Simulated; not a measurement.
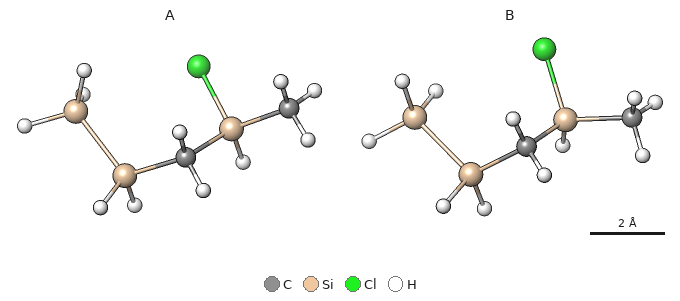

Two geometries of C2H11ClSi3, drawn at one scale. One is the start of a relaxation, the other its converged end. The picture is a ball-and-stick view, seen at a tilt.

Method: RKS PBE-D4/STO-3G. (no spin polarisation; force threshold 0.015 eV/Å; at most 40 steps)

### Which of the two is the end point?

Structure A is the relaxed one. The run was meant to prepare an end point of a later path (torsion) calculation, from a guessed geometry; whether the relaxed structure still is that end point isn't judged here. The largest moves after the best rigid fit, 0.83 Å, are those of Cl and H atoms. Largest moves by element: H 0.83 Å, Cl 0.83 Å, C 0.34 Å, Si 0.31 Å. Among the contacts that change: C–Si 1.775 → 1.877 Å, Cl–Si 2.037 → 2.122 Å, H–Si 1.533 → 1.458 Å, Si–Si 2.327 → 2.259 Å. Among the angles between lasting bonds that change: Si–C–H 112.8° → 106.9°, H–C–H 113.2° → 108.1°, Si–C–H 105.2° → 110.1°. Among other motions, groups turn about C–Si by about 30°, Si–Si by about 25°. Over 25 accepted moves (28 points after the start) the energy falls by 58.8 kJ/mol. The largest force component goes from 3.5 to 0.0023 eV/Å. The line search rejected the trial steps at points 16, 25, 27 of the run, counted from 0.

Limits of the set-up: STO-3G is a minimal basis, so the numbers are rough.

The PBE-D4/STO-3G relaxation behind this (17 atoms in its input) needed 2.3 min of wall time on one thread (processor not recorded). Command: `dft run input.yaml --threads 1 --pin off --max-ram 2048MiB --backend cpu --events-out ev --progress --plain --runs-dir out`. The program was a development build.
